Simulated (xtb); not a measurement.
## C2H6BFSi: geometry relaxation (part 1 of 4)

The run: geometry relaxation of C2H6BFSi, SMILES BC(=C)[SiH2]F. Method and program: GFN1-xTB (xtb 6.7.1).

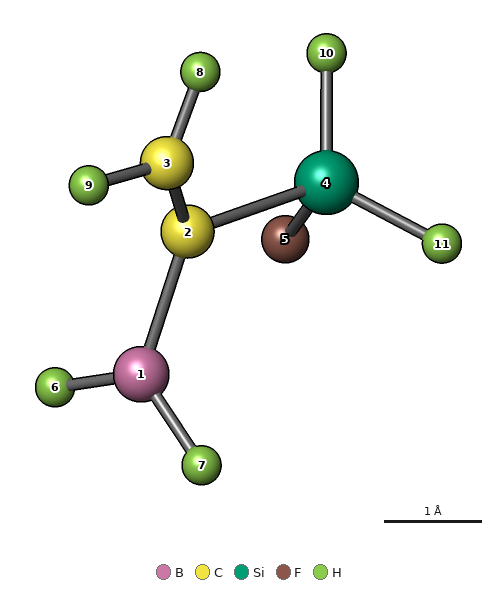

Fig. 1: The starting structure (ball-and-stick view, seen at a tilt; atoms are numbered from 1 in the order of the input). Bond lengths as drawn: B–C 1.57 Å, B–H 1.14 to 1.19 Å, C–C 1.34 Å, C–H 1.00 to 1.08 Å, C–Si 1.88 Å, F–Si 1.69 Å and H–Si 1.36 to 1.37 Å.

Input file (input.xyz):
```
11

B     -0.98765000     1.31900000    -0.20166000
C      0.03994000     0.15883000    -0.43112000
C      1.04298000     0.19916000    -1.31799000
Si     0.19838000    -1.01516000     1.03062000
F     -1.39854000    -1.31204000     1.50281000
H     -2.03733000     1.14384000    -0.61781000
H     -0.77272000     2.23617000     0.52031000
H      1.63232000    -0.61051000    -1.38310000
H      1.02260000     0.84825000    -2.18571000
H      0.57612000    -2.25712000     0.63556000
H      0.72523000    -0.50522000     2.18258000
```

File .CHRG:
```
0
```

File .UHF:
```
0
```

Machine: 1 thread of Intel Xeon @ 2.70GHz, 189 GiB of memory available, shared host.

Command:
```bash
xtb input.xyz --opt vtight --gfn 1 -P 1 > run.log
```

Log:
```
* xtb version 6.7.1
   ID    Z sym.   atoms
    1    5 B      1
    2    6 C      2, 3
    3   14 Si     4
    4    9 F      5
    5    1 H      6-11

           -------------------------------------------------
          |                Calculation Setup                |
           -------------------------------------------------

          program call               : xtb input.xyz --opt vtight --gfn 1 -P 1
          coordinate file            : input.xyz
          omp threads                :                     1

           -------------------------------------------------
          |                 G F N 1 - x T B                 |
           -------------------------------------------------

      * Hamiltonian:
        H0-scaling (s, p, d)           1.850000    2.250000    2.000000
        zeta-weighting                 0.000000
      * Dispersion:
        s8                             2.400000
        a1                             0.630000
        a2                             5.000000
        s9                             0.000000
      * Repulsion:
        kExp                           1.500000
        rExp                           1.000000
      * Coulomb:
        alpha                          2.000000
        third order                    atomic
        anisotropic                    false
      * Halogen bond correction:
        rad-scale                      1.300000
        damping                        0.440000

          ...................................................
          :                      SETUP                      :
          :.................................................:
          :  # basis functions                  38          :
          :  # atomic orbitals                  37          :
          :  # shells                           23          :
          :  # electrons                        28          :
          :  # halogen bonds                     0          :
          :  max. iterations                   250          :
          :  Hamiltonian                  GFN1-xTB          :
          :  restarted?                      false          :
          :  GBSA solvation                  false          :
          :  PC potential                    false          :
          :  electronic temp.          300.0000000     K    :
          :  accuracy                    1.0000000          :
          :  -> integral cutoff          0.2500000E+02      :
          :  -> integral neglect         0.1000000E-07      :
          :  -> SCF convergence          0.1000000E-05 Eh   :
          :  -> wf. convergence          0.2000000E-04 e    :
          :  Broyden damping             0.4000000          :
          :  net charge                          0          :
          :  unpaired electrons                  0          :
          ...................................................

 iter      E             dE          RMSdq      gap      omega  full diag
   1    -16.0285211 -0.160285E+02  0.802E+00    4.05       0.0  T
   2    -16.0416368 -0.131157E-01  0.477E+00    4.07       1.0  T
   3    -16.0421369 -0.500117E-03  0.841E-01    3.74       1.0  T
   4    -16.0444887 -0.235173E-02  0.342E-01    3.87       1.0  T
   5    -16.0448355 -0.346842E-03  0.336E-02    3.95       1.0  T
   6    -16.0448406 -0.510759E-05  0.124E-02    3.94       2.4  T
   7    -16.0448408 -0.239761E-06  0.616E-03    3.93       4.9  T
   8    -16.0448411 -0.225571E-06  0.276E-03    3.93      10.9  T
   9    -16.0448411 -0.417060E-07  0.441E-04    3.93      68.4  T
  10    -16.0448411 -0.108046E-08  0.339E-05    3.93     890.0  T
  11    -16.0448411 -0.256151E-11  0.200E-05    3.93    1505.4  T

   *** convergence criteria satisfied after 11 iterations ***

         #    Occupation            Energy/Eh            Energy/eV
      -------------------------------------------------------------
         1        2.0000           -0.8224764             -22.3807
       ...           ...                  ...                  ...
         8        2.0000           -0.5321327             -14.4801
         9        2.0000           -0.5188162             -14.1177
        10        2.0000           -0.4860498             -13.2261
        11        2.0000           -0.4793029             -13.0425
        12        2.0000           -0.4703116             -12.7978
        13        2.0000           -0.4331926             -11.7878
        14        2.0000           -0.4249479             -11.5634 (HOMO)
        15                         -0.2803733              -7.6293 (LUMO)
        16                         -0.2712212              -7.3803
        17                         -0.1934072              -5.2629
        18                         -0.1667643              -4.5379
        19                         -0.1063237              -2.8932
       ...                                ...                  ...
        37                          1.8395810              50.0575
      -------------------------------------------------------------
                  HL-Gap            0.1445746 Eh            3.9341 eV
             Fermi-level           -0.3526606 Eh           -9.5964 eV

 SCC (total)                   0 d,  0 h,  0 min,  0.010 sec
 SCC setup                      ...        0 min,  0.000 sec (  0.896%)
 Dispersion                     ...        0 min,  0.000 sec (  0.364%)
 classical contributions        ...        0 min,  0.000 sec (  0.205%)
 integral evaluation            ...        0 min,  0.002 sec ( 24.904%)
 iterations                     ...        0 min,  0.003 sec ( 28.198%)
 molecular gradient             ...        0 min,  0.004 sec ( 44.126%)
 printout                       ...        0 min,  0.000 sec (  1.227%)

         :::::::::::::::::::::::::::::::::::::::::::::::::::::
         ::                     SUMMARY                     ::
         :::::::::::::::::::::::::::::::::::::::::::::::::::::
         :: total energy             -15.854081959579 Eh    ::
         :: gradient norm              0.141220583712 Eh/a0 ::
         :: HOMO-LUMO gap              3.934076255445 eV    ::
         ::.................................................::
         :: SCC energy               -16.044841118033 Eh    ::
         :: -> electrostatic           0.018391001774 Eh    ::
         :: repulsion energy           0.194438665744 Eh    ::
         :: dispersion energy         -0.003679507291 Eh    ::
         :: halogen bond corr.         0.000000000000 Eh    ::
         :: add. restraining           0.000000000000 Eh    ::
         :: total charge              -0.000000000000 e     ::
         :::::::::::::::::::::::::::::::::::::::::::::::::::::

      -----------------------------------------------------------
     |                   =====================                   |
     |                        A N C O P T                        |
     |                   =====================                   |
     |               Approximate Normal Coordinate               |
     |                Rational Function Optimizer                |
      -----------------------------------------------------------
      -----------------------------------------------------------
     |                   =====================                   |
     |                        A N C O P T                        |
     |                   =====================                   |
     |               Approximate Normal Coordinate               |
     |                Rational Function Optimizer                |
      -----------------------------------------------------------

          ...................................................
          :                      SETUP                      :
          :.................................................:
          :   optimization level         verytight          :
          :   max. optcycles                   220          :
          :   ANC micro-cycles                  20          :
          :   degrees of freedom                27          :
          :.................................................:
          :   RF solver                   davidson          :
          :   write xtbopt.log                true          :
          :   linear?                        false          :
          :   energy convergence         0.1000000E-06 Eh   :
          :   grad. convergence          0.2000000E-03 Eh/α :
          :   maxmium RF displ.          1.0000000          :
          :   Hlow (freq-cutoff)         0.1000000E-01      :
          :   Hmax (freq-cutoff)         5.0000000          :
          :   S6 in model hess.         20.0000000          :
          ...................................................

generating ANC from exact Hessian ...
Using Lindh-Hessian (1995)
 Shifting diagonal of input Hessian by    7.6123019076081077E-003
 Lowest  eigenvalues of input Hessian
    0.000000    0.000000    0.000000    0.000000    0.000000    0.000000
    0.010000    0.010786    0.012224    0.016344    0.019526    0.020319
    0.036966    0.038547    0.047875    0.060642    0.071420    0.080170
 Highest eigenvalues
    0.903927    0.974127    1.029901    1.259925    1.459659    1.812125

........................................................................
.............................. CYCLE    1 ..............................
........................................................................

 iter      E             dE          RMSdq      gap      omega  full diag
   1    -16.0448411 -0.160448E+02  0.191E-06    3.93       0.0  T
   2    -16.0448411  0.106581E-13  0.107E-06    3.93   28056.6  T
   3    -16.0448411 -0.319744E-13  0.556E-07    3.93   54206.5  T
     SCC iter.                  ...        0 min,  0.001 sec
     gradient                   ...        0 min,  0.004 sec
 * total energy  :   -15.8540820 Eh     change       -0.2184919E-11 Eh
   gradient norm :     0.1412205 Eh/α   predicted     0.0000000E+00 (-100.00%)
   displ. norm   :     0.3283691 α      lambda       -0.3021881E-01
   maximum displ.:     0.2469131 α      in ANC's #15, #10, #21, ...

........................................................................
.............................. CYCLE    2 ..............................
........................................................................

 iter      E             dE          RMSdq      gap      omega  full diag
   1    -16.0340516 -0.160341E+02  0.169E-01    4.08       0.0  T
   2    -16.0342837 -0.232056E-03  0.659E-02    4.07       1.0  T
   3    -16.0343064 -0.227408E-04  0.342E-02    4.08       1.0  T
   4    -16.0343101 -0.363367E-05  0.785E-03    4.08       3.8  T
   5    -16.0343102 -0.735730E-07  0.364E-03    4.08       8.3  T
   6    -16.0343102 -0.124770E-07  0.102E-03    4.08      29.5  T
   7    -16.0343102 -0.123215E-08  0.375E-04    4.08      80.3  T
   8    -16.0343102 -0.127478E-09  0.315E-05    4.08     956.1  T
   9    -16.0343102 -0.451195E-11  0.645E-06    4.08    4675.3  T
     SCC iter.                  ...        0 min,  0.002 sec
     gradient                   ...        0 min,  0.004 sec
 * total energy  :   -15.8728464 Eh     change       -0.1876444E-01 Eh
   gradient norm :     0.0616564 Eh/α   predicted    -0.1673860E-01 ( -10.80%)
   displ. norm   :     0.1729072 α      lambda       -0.6117558E-02
   maximum displ.:     0.0765091 α      in ANC's #4, #14, #25, ...

........................................................................
.............................. CYCLE    3 ..............................
........................................................................

 iter      E             dE          RMSdq      gap      omega  full diag
   1    -16.0339782 -0.160340E+02  0.137E-01    4.11       0.0  T
   2    -16.0342228 -0.244628E-03  0.514E-02    4.12       1.0  T
   3    -16.0342380 -0.152477E-04  0.199E-02    4.12       1.5  T
   4    -16.0342396 -0.155536E-05  0.649E-03    4.12       4.6  T
   5    -16.0342397 -0.107956E-06  0.209E-03    4.12      14.4  T
   6    -16.0342397 -0.964983E-08  0.527E-04    4.12      57.2  T
   7    -16.0342397 -0.259860E-09  0.240E-04    4.12     125.6  T
   8    -16.0342397 -0.240483E-10  0.575E-05    4.12     524.5  T
   9    -16.0342397 -0.329337E-11  0.623E-06    4.12    4838.1  T
     SCC iter.                  ...        0 min,  0.002 sec
     gradient                   ...        0 min,  0.004 sec
 * total energy  :   -15.8764850 Eh     change       -0.3638643E-02 Eh
   gradient norm :     0.0288753 Eh/α   predicted    -0.3150228E-02 ( -13.42%)
   displ. norm   :     0.1840188 α      lambda       -0.1777238E-02
   maximum displ.:     0.1361587 α      in ANC's #3, #5, #4, ...

........................................................................
.............................. CYCLE    4 ..............................
........................................................................

 iter      E             dE          RMSdq      gap      omega  full diag
   1    -16.0364131 -0.160364E+02  0.853E-02    4.11       0.0  T
   2    -16.0365124 -0.993327E-04  0.296E-02    4.11       1.0  T
   3    -16.0365205 -0.811176E-05  0.126E-02    4.12       2.4  T
   4    -16.0365211 -0.598000E-06  0.471E-03    4.12       6.4  T
   5    -16.0365212 -0.126673E-07  0.158E-03    4.12      19.1  T
   6    -16.0365212 -0.296647E-08  0.301E-04    4.12     100.1  T
   7    -16.0365212 -0.228521E-09  0.988E-05    4.12     305.1  T
   8    -16.0365212 -0.929745E-11  0.236E-05    4.12    1275.2  T
     SCC iter.                  ...        0 min,  0.002 sec
     gradient                   ...        0 min,  0.004 sec
 * total energy  :   -15.8770139 Eh     change       -0.5288732E-03 Eh
   gradient norm :     0.0133460 Eh/α   predicted    -0.9187108E-03 (  73.71%)
   displ. norm   :     0.1123753 α      lambda       -0.7989095E-03
   maximum displ.:     0.0760682 α      in ANC's #6, #3, #9, ...

........................................................................
.............................. CYCLE    5 ..............................
........................................................................
```

Time and hardware: the xtb run behind this (11 atoms in its input) needed 0.17 s of wall time on one thread of Intel Xeon at 2.7 GHz. The machine was shared with other jobs, which can slow a run.
